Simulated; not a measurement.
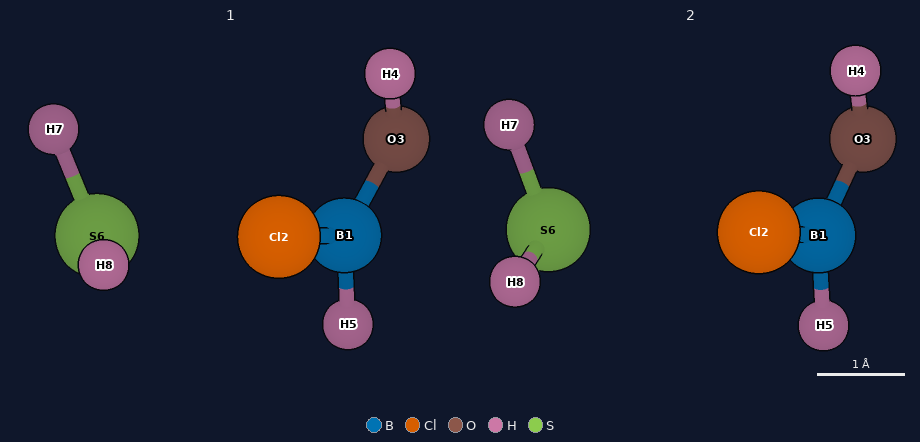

Two geometries of BH4SOCl, drawn at one scale. One is the start of a relaxation, the other its converged end. A ball-and-stick model, seen at a tilt.

These are results of RKS B3LYP-D4/6-31G* in the program, not measurements. Settings: no spin polarisation; force threshold 0.03 eV/Å; at most 50 steps.

**Which geometry has the lower energy?**

Structure 2 is the relaxed one. The run prepares an end point of a later path (reaction) calculation, from a guessed geometry. H8 moves most after the best rigid fit: 0.63 Å. Largest moves by element: H 0.63 Å, Cl 0.24 Å, B 0.18 Å, S 0.13 Å, O 0.08 Å. Some distances before and after: B1–Cl2 1.839 → 1.794 Å, S6–H8 1.378 → 1.350 Å. Over 11 accepted moves (12 points after the start) the energy falls by 2.01 kcal/mol. The largest force component goes from 0.64 to 0.028 eV/Å. The line search rejected the trial step at point 2 of the run. Cost: 49 s on 1 thread of Intel(R) Xeon(R) Platinum 8259CL CPU @ 2.50GHz (Skylake/Cascade Lake), on a shared host, peak memory 0.19 GiB.

Limits of the set-up: the start holds two separate molecules, 2.6 Å apart at their closest, whose relative position is a soft coordinate.
